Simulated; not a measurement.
# Mg: which structure is lowest

Aim: relax 2 candidate structures of Mg by the same steps and rank them by energy.

Program: an electronic-structure code. Level of theory: DFT PBE, scalar-relativistic, plane waves, PAW. These are calculated values, not measurements.

2 further runs of the same task are left out: 2 set aside as unsound or not needed.

## 1. The starting structure

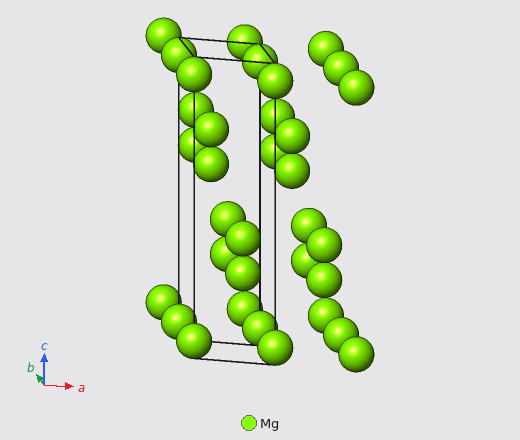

Start, viewed slightly off an axis; magnesium green. 2×2×1 cells are drawn. The cell drawn here is the conventional one.

As a file:

```
CELL_PARAMETERS angstrom
1.84447 1.06491 4.41671
-1.84447 1.06491 4.41671
0.00000 -2.12982 4.41671
ATOMIC_POSITIONS crystal
Mg 0.05770 0.05770 0.05770
Mg 0.94230 0.94230 0.94230
```

This is candidate A: O type (R-3m, No. 166).

## 2. Quick check of gap, pressure and forces (candidate A)

File input.yaml:

```yaml
crystal:
  lattice:
    - [1.8444747348, 1.0649079846, 4.4167123742]
    - [-1.8444747348, 1.0649079846, 4.4167123742]
    - [0.0, -2.1298159693, 4.4167123742]
  atoms:
    - { symbol: Mg, position: [0.0577, 0.0577, 0.0577] }
    - { symbol: Mg, position: [0.9423, 0.9423, 0.9423] }
basis:
  ecutwfc: 420
kpoints:
  mp_grid: { grid: [6, 6, 6] }
hamiltonian:
  xc: pbe
scf:
  occupations: { method: gaussian, width: 0.1 }
  lower_state_search: "off"
output:
  forces: true
  stress: true
  eigenvalues: true
```

Log, cut to the lines that bear on the results:

```text
Warning: RAYON_NUM_THREADS=1 ignored (pool sized by the plan → 1); use --threads N
[...]
Pseudopotentials: kind: paw
Pseudopotential: Mg, paw, valence charge 10, recommended cutoff 420 eV (normal), Mg.paw
Functional definition: PBE
[...]
Crystal: 2 atoms, lattice volume = 52.052 Å³
Basis set: ecut = 420 eV, 1005 PW (Γ), exchange–correlation on 72×72×72 points (8 copies of the dense FFT grid, shifted against one another)
Bands: 14, of which v1, the nominal top of the filled ones, is band 10 counted from 1 (9 counted from 0)
Symmetry: 12 space group operations
Space group: R-3m (ITA 166), of the structure as read, at distance tolerance 3.7e-5 Å
k-points: 32 of 216
[...]
SCF converged after 7 iterations
Free energy (F): -3838.950135 eV
[...]
E sigma→0 (E₀):  -3838.946850 eV
Entropy (-TS):   -0.006570 eV (-3.285 meV/atom)
Fermi energy:    4.577574 eV
[...]
--- Forces (eV/Å), atoms counted from 1 ---
  atom   1  Mg     0.00000000    -0.00000000    19.75012644
  atom   2  Mg     0.00000000     0.00000000   -19.75012644
[...]
--- Stress (GPa, compression-positive) ---
       -8.975955       0.000000       0.000000
        0.000000      -8.975955      -0.000000
       -0.000000      -0.000000      87.069603
  P = ⅓ Tr σ = 23.0392 GPa (230.392 kbar)
--- Band table (eV; the first three rows and the last of 32) ---
  k-point 0: bands = ["-74.9827", "-73.7076", "-42.9655", "-41.0866", "-41.0866", "-40.4812", "-40.4812", "-39.8546", "-1.7571", "5.5007", "6.3463", "10.6808", "10.6808", "12.2550"]
[...]
```

It took 1.3 s on 1 thread of an x86-64 CPU, shared host; peak memory 0.38 GiB.

From the probe: pressure 23.0 GPa, largest force 19.75 eV/Å, gap on this mesh none (metal). With stress or forces this large, a rough relaxation on a coarse mesh goes ahead of the careful one.

## 3. A loose first relaxation (candidate A)

input.yaml: that of step 2 with these lines changed.

```diff
@@ -21 +21,6 @@
   eigenvalues: true
+relax:
+  adjacent_minimum: "off"
+  f_tol: 0.04
+  max_steps: 70
+  cell: { stress_tol: 0.4 }
```

Log:

```text
Warning: RAYON_NUM_THREADS=1 ignored (pool sized by the plan → 1); use --threads N
Engine: dft, x86_64-unknown-linux-gnu
[... 3 set-up lines as earlier in the session ...]
  parameter kappa = 0.804
  parameter beta = 0.06672455060314922
  exchange = pbe_x(kappa = kappa, mu = beta*pi^2/3)
  correlation = pbe_c(beta = beta)
Crystal: 2 atoms, lattice volume = 52.052 Å³
Basis set: ecut = 420 eV, 1005 PW (Γ), exchange–correlation on 72×72×72 points (8 copies of the dense FFT grid, shifted against one another)
Bands: 14, of which v1, the nominal top of the filled ones, is band 10 counted from 1 (9 counted from 0)
[... 2 set-up lines as earlier in the session ...]
k-points: 32 of 216
Non-local potential: Mg, projectors of the file, l = 0: 3, l = 1: 2, l = 2: 1
PAW form: soft (Blöchl's): semilocal exchange-correlation on the pseudo side does not see the compensation charge
PAW one-centre angular grid: Mg, 110 points (default); XC on 64 Gauss nodes
Initial density: superposition of atomic densities (neutral atoms: chi_scale 0, normalization atom), corrected by the library's trained network
Initial wavefunctions: pseudopotential atomic-orbital guess
Functional: x = pbe(κ = 0.804, μ = 0.2195149727645171), c = pbe(β = 0.06672455060314922)
SCF iter   1: F=—  HF=-3838.936299 eV  |F-HF|=—  |Δ(HF+E_count)|=         —  Δρ=8.65e-3  dr2=3.21e-2  ethr=1.77e-3  ⟨swp⟩=5.8  Hψ=2609  notcnv=0
preconditioner: auto → Kerker (q_TF=auto, 2.326 Å⁻¹)  [metal: Δε(μ)=0.035 eV  Ē_g=6.110 eV  σ=0.100 eV  W_gap=0.20  n_scr=14 (ndim 8)  ℏωp=10.3 eV  f_vac=0.001  D(μ)=1.30/eV (n_scr^D=8)]
SCF iter   2: F=—  HF=-3838.944299 eV  |F-HF|=—  |Δ(HF+E_count)|=   8.00e-3  Δρ=5.43e-3  dr2=1.43e-2  ethr=1.61e-4  ⟨swp⟩=2.0  Hψ=791  notcnv=0  defer=1
SCF iter   3: F=—  HF=-3838.950123 eV  |F-HF|=—  |Δ(HF+E_count)|=   5.82e-3  Δρ=8.52e-4  dr2=5.71e-4  ethr=7.16e-5  ⟨swp⟩=2.0  Hψ=620  notcnv=0  defer=1
SCF iter   4: F=—  HF=-3838.950202 eV  |F-HF|=—  |Δ(HF+E_count)|=   7.95e-5  Δρ=3.10e-4  dr2=7.18e-5  ethr=2.86e-6  ⟨swp⟩=2.6  Hψ=691  notcnv=0  defer=1
SCF iter   5: F=—  HF=-3838.950134 eV  |F-HF|=—  |Δ(HF+E_count)|=   6.82e-5  Δρ=8.98e-5  dr2=6.10e-6  ethr=3.59e-7  ⟨swp⟩=2.4  Hψ=699  notcnv=0  defer=1
SCF iter   6: F=—  HF=-3838.950135 eV  |F-HF|=—  |Δ(HF+E_count)|=   6.81e-7  Δρ=1.56e-5  dr2=2.42e-7  ethr=3.05e-8  ⟨swp⟩=2.0  Hψ=508  notcnv=0  defer=1
SCF iter   7: F=-3838.950135 eV  HF=-3838.950135 eV  |F-HF|=2.55e-9  |Δ(HF+E_count)|=   5.82e-9  Δρ=6.64e-6  dr2=3.98e-8  ethr=5.00e-10  ⟨swp⟩=6.5  Hψ=2142  notcnv=0
SCF 1 converged in 7 iterations: F = -3838.950135 eV  dr2 = 3.98e-8
relax step   1: F+E_penalty+E_count = -3838.95013475 eV  Δ(F+E_penalty+E_count) = +0.000e0 eV  max|allowed force component| = 1.975e1 eV/Å  Δτ_max = 0.0000 Å  P = +23.039 GPa  Ω = 52.052 Å³  (7 SCF iters, dr2 threshold 1.00e-7 eV, accepted)
Crystal: 2 atoms, lattice volume = 46.034 Å³
Basis set: ecut = 420 eV, 897 PW (Γ), exchange–correlation on 72×72×72 points (8 copies of the dense FFT grid, shifted against one another)
Initial density: handed on by an earlier stage of this run
Initial wavefunctions: those handed on with the density
iter 1 solved again at ethr=4.19e-5 eV; its pass at ethr=3.10e-3 eV (dr2=8.38e-3 eV) is discarded
SCF iter   1: F=—  HF=-3842.086044 eV  |F-HF|=—  |Δ(HF+E_count)|=         —  Δρ=3.44e-3  dr2=8.04e-3  ethr=4.19e-5  ⟨swp⟩=2.3  Hψ=3564  notcnv=0
preconditioner: auto → none  [insulator: Δε(μ)=0.189 eV  Ē_g=6.605 eV  σ=0.100 eV  W_gap=0.70  n_scr=14 (ndim 8)  ℏωp=10.9 eV  f_vac=0.000  D(μ)=1.02/eV (n_scr^D=2)  ε∞_Penn≈3.7]
SCF iter   2: F=—  HF=-3842.084058 eV  |F-HF|=—  |Δ(HF+E_count)|=   1.99e-3  Δρ=1.39e-3  dr2=4.38e-4  ethr=4.02e-5  ⟨swp⟩=1.9  Hψ=525  notcnv=0
SCF iter   3: F=—  HF=-3842.084231 eV  |F-HF|=—  |Δ(HF+E_count)|=   1.72e-4  Δρ=5.90e-4  dr2=6.34e-5  ethr=2.19e-6  ⟨swp⟩=2.0  Hψ=703  notcnv=0
SCF iter   4: F=—  HF=-3842.084282 eV  |F-HF|=—  |Δ(HF+E_count)|=   5.10e-5  Δρ=6.00e-5  dr2=9.89e-7  ethr=3.17e-7  ⟨swp⟩=2.0  Hψ=767  notcnv=0
SCF iter   5: F=-3842.084282 eV  HF=-3842.084282 eV  |F-HF|=2.82e-9  |Δ(HF+E_count)|=   6.68e-7  Δρ=1.37e-5  dr2=3.63e-8  ethr=1.00e-9  ⟨swp⟩=7.3  Hψ=2589  notcnv=0
SCF 2 converged in 5 iterations: F = -3842.084282 eV  dr2 = 3.63e-8
relax step   2: F+E_penalty+E_count = -3842.08428239 eV  Δ(F+E_penalty+E_count) = -3.134e0 eV  max|allowed force component| = 1.310e1 eV/Å  Δτ_max = 0.1075 Å  P = +19.669 GPa  Ω = 46.034 Å³  energy of the carried Pulay correction = +4.476e-4 eV  (5 SCF iters, dr2 threshold 2.00e-7 eV, accepted)
Crystal: 2 atoms, lattice volume = 43.053 Å³
Basis set: ecut = 420 eV, 855 PW (Γ), exchange–correlation on 72×72×72 points (8 copies of the dense FFT grid, shifted against one another)
iter 1 solved again at ethr=9.71e-5 eV; its pass at ethr=3.10e-3 eV (dr2=1.94e-2 eV) is discarded
SCF iter   1: F=—  HF=-3845.200067 eV  |F-HF|=—  |Δ(HF+E_count)|=         —  Δρ=4.84e-3  dr2=1.92e-2  ethr=9.71e-5  ⟨swp⟩=1.2  Hψ=3457  notcnv=0
preconditioner: auto → none  [insulator: Δε(μ)=0.271 eV  Ē_g=6.988 eV  σ=0.100 eV  W_gap=0.50  n_scr=14 (ndim 8)  ℏωp=11.3 eV  f_vac=0.000  D(μ)=0.63/eV (n_scr^D=2)  ε∞_Penn≈3.6]
SCF iter   2: F=—  HF=-3845.194194 eV  |F-HF|=—  |Δ(HF+E_count)|=   5.87e-3  Δρ=1.89e-3  dr2=1.57e-3  ethr=9.61e-5  ⟨swp⟩=2.0  Hψ=600  notcnv=0
SCF iter   3: F=—  HF=-3845.194153 eV  |F-HF|=—  |Δ(HF+E_count)|=   4.14e-5  Δρ=8.26e-4  dr2=1.77e-4  ethr=7.84e-6  ⟨swp⟩=2.1  Hψ=548  notcnv=0
SCF iter   4: F=—  HF=-3845.194266 eV  |F-HF|=—  |Δ(HF+E_count)|=   1.14e-4  Δρ=1.37e-4  dr2=4.37e-6  ethr=8.87e-7  ⟨swp⟩=2.0  Hψ=768  notcnv=0
SCF iter   5: F=-3845.194273 eV  HF=-3845.194273 eV  |F-HF|=1.44e-8  |Δ(HF+E_count)|=   6.59e-6  Δρ=2.25e-5  dr2=1.12e-7  ethr=1.00e-9  ⟨swp⟩=4.2  Hψ=2652  notcnv=0
SCF 3 converged in 5 iterations: F = -3845.194273 eV  dr2 = 1.12e-7
relax step   3: F+E_penalty+E_count = -3845.19427302 eV  Δ(F+E_penalty+E_count) = -3.110e0 eV  max|allowed force component| = 6.347e0 eV/Å  Δτ_max = 0.1173 Å  P = +13.578 GPa  Ω = 43.053 Å³  energy of the carried Pulay correction = +6.904e-4 eV  (5 SCF iters, dr2 threshold 2.00e-7 eV, accepted)
[... from here on, the SCF cycles and remarks between the steps are left out ...]
relax step   4: F+E_penalty+E_count = -3846.58251863 eV  Δ(F+E_penalty+E_count) = -1.388e0 eV  max|allowed force component| = 2.327e0 eV/Å  Δτ_max = 0.1059 Å  P = +7.886 GPa  Ω = 43.336 Å³  energy of the carried Pulay correction = +6.667e-4 eV  (5 SCF iters, dr2 threshold 2.00e-7 eV, accepted)
relax step   5: F+E_penalty+E_count = -3847.00064281 eV  Δ(F+E_penalty+E_count) = -4.181e-1 eV  max|allowed force component| = 8.436e-1 eV/Å  Δτ_max = 0.0571 Å  P = +3.751 GPa  Ω = 45.828 Å³  energy of the carried Pulay correction = +4.639e-4 eV  (6 SCF iters, dr2 threshold 2.00e-7 eV, accepted)
relax step   6: F+E_penalty+E_count = -3847.14872761 eV  Δ(F+E_penalty+E_count) = -1.481e-1 eV  max|allowed force component| = 2.155e-1 eV/Å  Δτ_max = 0.0284 Å  P = +1.548 GPa  Ω = 47.319 Å³  energy of the carried Pulay correction = +3.474e-4 eV  (5 SCF iters, dr2 threshold 2.00e-7 eV, accepted)
relax step   7: F+E_penalty+E_count = -3847.23393844 eV  Δ(F+E_penalty+E_count) = -8.521e-2 eV  max|allowed force component| = 1.017e-1 eV/Å  Δτ_max = 0.0133 Å  P = +0.589 GPa  Ω = 47.645 Å³  energy of the carried Pulay correction = +3.225e-4 eV  (5 SCF iters, dr2 threshold 2.00e-7 eV, accepted)
relax step   8: F+E_penalty+E_count = -3847.31758106 eV  Δ(F+E_penalty+E_count) = -8.364e-2 eV  max|allowed force component| = 1.693e-1 eV/Å  Δτ_max = 0.0021 Å  P = +0.471 GPa  Ω = 47.292 Å³  energy of the carried Pulay correction = +3.495e-4 eV  (5 SCF iters, dr2 threshold 2.00e-7 eV, accepted)
relax step   9: F+E_penalty+E_count = -3847.31770132 eV  Δ(F+E_penalty+E_count) = -1.203e-4 eV  max|allowed force component| = 8.947e-2 eV/Å  Δτ_max = 0.0127 Å  P = +0.334 GPa  Ω = 47.282 Å³  energy of the carried Pulay correction = +3.503e-4 eV  (5 SCF iters, dr2 threshold 2.00e-7 eV, accepted)
relax step  10: F+E_penalty+E_count = -3847.32888287 eV  Δ(F+E_penalty+E_count) = -1.118e-2 eV  max|allowed force component| = 5.949e-2 eV/Å  Δτ_max = 0.0019 Å  P = +0.023 GPa  Ω = 47.687 Å³  energy of the carried Pulay correction = +3.193e-4 eV  (4 SCF iters, dr2 threshold 2.00e-7 eV, accepted)
relax step  11: F+E_penalty+E_count = -3847.32933840 eV  Δ(F+E_penalty+E_count) = -4.555e-4 eV  max|allowed force component| = 4.249e-4 eV/Å  Δτ_max = 0.0080 Å  P = +0.264 GPa  Ω = 47.351 Å³  energy of the carried Pulay correction = +3.450e-4 eV  (4 SCF iters, dr2 threshold 2.00e-7 eV, accepted)
relax step  12: F+E_penalty+E_count = -3847.34755545 eV  Δ(F+E_penalty+E_count) = -1.822e-2 eV  max|allowed force component| = 9.504e-4 eV/Å  Δτ_max = 0.0000 Å  P = +0.774 GPa  Ω = 47.351 Å³  stress off target by 1.71e0 GPa  SCF on the basis re-selected at this cell (its energy is not comparable with the rows above)  (6 SCF iters)
relax step  13: F+E_penalty+E_count = -3847.35062280 eV  Δ(F+E_penalty+E_count) = -3.067e-3 eV  max|allowed force component| = 2.878e-2 eV/Å  Δτ_max = 0.0042 Å  P = -0.537 GPa  Ω = 49.469 Å³  energy of the carried Pulay correction = -3.886e-5 eV  (5 SCF iters, dr2 threshold 2.00e-7 eV, accepted)
relax step  14: F+E_penalty+E_count = -3847.35224696 eV  Δ(F+E_penalty+E_count) = -1.624e-3 eV  max|allowed force component| = 2.153e-3 eV/Å  Δτ_max = 0.0042 Å  P = +0.035 GPa  Ω = 48.526 Å³  energy of the carried Pulay correction = -2.193e-5 eV  (4 SCF iters, dr2 threshold 2.00e-7 eV, accepted)
Basis set: ecut = 420 eV, 955 PW (Γ), exchange–correlation on 90×90×90 points (8 copies of the dense FFT grid, shifted against one another)
iter 1 solved again at ethr=7.93e-8 eV; its pass at ethr=3.10e-3 eV (dr2=1.59e-5 eV) is discarded
SCF iter   1: F=—  HF=-3847.352276 eV  |F-HF|=—  |Δ(HF+E_count)|=         —  Δρ=4.48e-5  dr2=3.92e-8  ethr=7.93e-8  ⟨swp⟩=2.9  Hψ=3369  notcnv=0
preconditioner: auto → none  [metal: Δε(μ)=0.080 eV  Ē_g=6.715 eV  σ=0.100 eV  W_gap=0.42  n_scr=4 (ndim 8)  ℏωp=10.7 eV  f_vac=0.000  D(μ)=0.73/eV (n_scr^D=2)]
SCF iter   2: F=—  HF=-3847.352268 eV  |F-HF|=—  |Δ(HF+E_count)|=   8.20e-6  Δρ=2.23e-5  dr2=1.01e-8  ethr=1.96e-10  ⟨swp⟩=2.1  Hψ=710  notcnv=0
SCF iter   3: F=—  HF=-3847.352269 eV  |F-HF|=—  |Δ(HF+E_count)|=   1.05e-6  Δρ=3.45e-6  dr2=7.86e-9  ethr=5.07e-11  ⟨swp⟩=3.0  Hψ=780  notcnv=0
SCF iter   4: F=-3847.352269 eV  HF=-3847.352269 eV  |F-HF|=3.91e-11  |Δ(HF+E_count)|=   1.82e-8  Δρ=2.62e-7  dr2=2.60e-11  ethr=6.40e-12  ⟨swp⟩=3.2  Hψ=1636  notcnv=0
SCF 15 converged in 4 iterations: F = -3847.352269 eV  dr2 = 2.60e-11
relax step  15: F+E_penalty+E_count = -3847.35226890 eV  Δ(F+E_penalty+E_count) = -2.194e-5 eV  max|allowed force component| = 2.185e-3 eV/Å  Δτ_max = 0.0000 Å  P = +0.035 GPa  Ω = 48.526 Å³  stress off target by 1.30e-1 GPa  SCF on the basis re-selected at this cell (its energy is not comparable with the rows above)  (4 SCF iters)
basis re-selected at this cell: Δ(F+E_penalty+E_count) = -2.194e-5 eV, ΔP = -0.000 GPa vs the last step (what re-selecting the basis moved, of the pressure what is left beyond the Pulay correction that the steps carried, after the strain that the cell walked since its last selection, with what the two solves' SCF thresholds leave and, on support functions, any second-order correction that the steps lacked; it is no measure of the basis error at this ecutwfc). The dense FFT grid was sized anew with the basis: this SCF ran on 45×45×45 points, the steps before it on 40×40×40, so part of this shift can come from that change (see relax.cell in the input reference). This SCF's stress stands 1.30e-1 GPa from its target on what of the cell is left free (relax.cell.stress_tol is 4.00e-1 GPa) and its largest allowed force component is 2.18e-3 eV/Å (relax.f_tol is 4.00e-2 eV/Å): within both
SCF converged after 4 iterations
Free energy (F): -3847.352269 eV
Harris-Foulkes:  -3847.352269 eV  (|F-HF|=3.91e-11)
Internal energy: -3847.348637 eV  (E = F + TS)
E sigma→0 (E₀):  -3847.350453 eV
Entropy (-TS):   -0.003632 eV (-1.816 meV/atom)
Fermi energy:    5.380628 eV
--- Per-component energies (eV) ---
  E_band       = -725.122351
  E_kinetic    = 149.222332
  E_local      = -3307.710464  (includes V_loc(G=0)·N_el)
  E_nonlocal   = 191.650483
  E_hartree    = 1185.750343
  E_xc         = -56.478434
  E_vxc        = -72.849174  (∫ρ·V_xc dr)
  E_paw        = -585.233459  (= ΣΔE_a)
  E_vpaw       = -56.936235  (= ΣTr[D̂ρ^β])
  E_aug_tail   = -0.000006  (compensation charges beyond the density's cutoff)
  E_ewald      = -1424.549433
  E_smearing   = -0.003632  (= −TS)
  E_closure    = -0.000000  (closes the sum)
  Σ components = -3847.352269   (vs F -3847.352269, Δ=0.00e0)
--- Forces (eV/Å), atoms counted from 1 ---
  atom   1  Mg     0.00000000     0.00000000    -0.00218455
  atom   2  Mg     0.00000000    -0.00000000     0.00218455
  max |Σ_I F_I| component: 0.00e0 eV/Å
--- Stress (GPa, compression-positive) ---
       -0.012571       0.000000       0.000000
        0.000000      -0.012571      -0.000000
        0.000000      -0.000000       0.129533
  P = ⅓ Tr σ = 0.0348 GPa (0.348 kbar)
--- Band table (eV; the first three rows and the last of 32) ---
  k-point 0: bands = ["-70.8921", "-70.8902", "-37.6698", "-37.6428", "-37.6247", "-37.6247", "-37.6241", "-37.6241", "-1.5304", "2.8345", "3.0834", "14.6589", "15.7452", "17.4495"]
  k-point 1: bands = ["-70.8914", "-70.8896", "-37.6679", "-37.6431", "-37.6327", "-37.6314", "-37.6268", "-37.6259", "-0.9423", "3.0287", "4.0094", "12.2838", "14.1539", "14.7398"]
  k-point 2: bands = ["-70.8899", "-70.8884", "-37.6640", "-37.6500", "-37.6460", "-37.6421", "-37.6308", "-37.6295", "0.7981", "4.2247", "6.0761", "7.6017", "9.9858", "13.1005"]
  k-point 31: bands = ["-70.8912", "-70.8911", "-37.6565", "-37.6561", "-37.6257", "-37.6257", "-37.6230", "-37.6230", "-0.6474", "-0.1046", "8.1896", "8.3267", "17.0978", "17.0978"]
--- Relaxed structure (13 steps of the walk, 13 accepted, 2 SCFs on fresh bases) ---
  F+E_penalty+E_count = -3847.35226890 eV   max|allowed force component| = 2.185e-3 eV/Å   (the final SCF, on the basis selected at the relaxed cell)
  cell:  # Å, volume = 48.5262 Å³
    - [1.5592721321208265, 0.9002461851980993, 5.761587763513337]
    - [-1.5592721321208265, 0.9002461851980993, 5.761587763513337]
    - [-1.138635138162366e-34, -1.800492370461424, 5.761587763503146]
  atoms:
    - { symbol: Mg, position: [0.08825717342866919, 0.08825717342866919, 0.0882571734286692] }
    - { symbol: Mg, position: [0.9117428265713309, 0.9117428265713309, 0.9117428265713309] }
```

It took 22 s on 1 thread of an x86-64 CPU, shared host; peak memory 0.44 GiB.

The steps of the relaxation:

| step | energy from step 1 (eV/cell) | largest force component (eV/Å) | pressure (GPa) | volume (Å³) |
| --- | --- | --- | --- | --- |
| 1 | 0.0000 | 19.7501 | 23.04 | 52.05 |
| 2 | -3.1341 | 13.0963 | 19.67 | 46.03 |
| 3 | -6.2441 | 6.3466 | 13.58 | 43.05 |
| 4 | -7.6324 | 2.3271 | 7.89 | 43.34 |
| 5 | -8.0505 | 0.8436 | 3.75 | 45.83 |
| 6 | -8.1986 | 0.2155 | 1.55 | 47.32 |
| 7 | -8.2838 | 0.1017 | 0.59 | 47.64 |
| 8 | -8.3674 | 0.1693 | 0.47 | 47.29 |
| 9 | -8.3676 | 0.0895 | 0.33 | 47.28 |
| 10 | -8.3787 | 0.0595 | 0.02 | 47.69 |
| 11 | -8.3792 | 0.0004 | 0.26 | 47.35 |
| 12 | -8.3974 | 0.0010 | 0.77 | 47.35 |
| 13 | -8.4005 | 0.0288 | -0.54 | 49.47 |
| 14 | -8.4021 | 0.0022 | 0.03 | 48.53 |
| 15 | -8.4021 | 0.0022 | 0.03 | 48.53 |

Step 1 is the start. Steps 12, 15 each repeat the geometry before them on a plane-wave basis chosen anew, so the energy can jump there without any move.

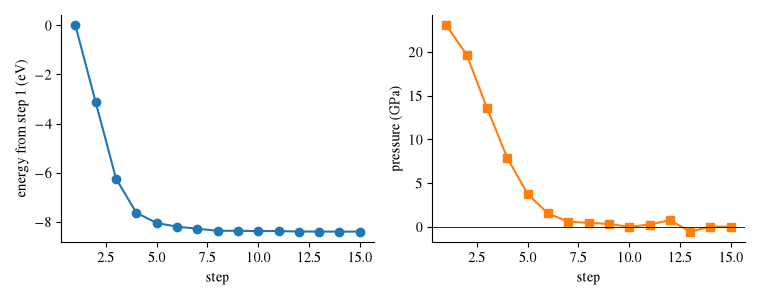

Energy and pressure along the relaxation.

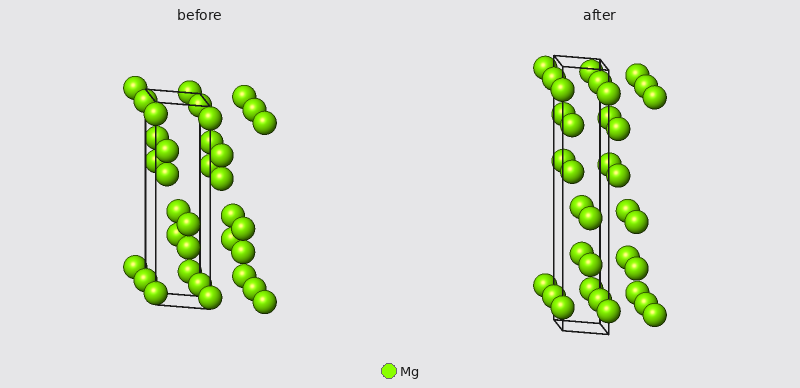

The structure before (left) and after (right) the relaxation, drawn at the same scale.

Lengths and angles in the start's conventional setting:

|  | before | after | change |
| --- | --- | --- | --- |
| a (Å) | 3.689 | 3.119 | -15.5 % |
| b (Å) | 3.689 | 3.119 | -15.5 % |
| c (Å) | 13.250 | 17.285 | +30.4 % |
| volume (Å³/atom) | 26.03 | 24.26 | -6.8 % |
| shortest distance (Å) | 1.529 | 3.051 | +99.5 % |
| space group (0.01 Å) | R-3m | R-3m | same |

The run keeps the 12 symmetry operations of the start, so it could not have lowered the symmetry.

(Continued in part 2 of 4.)
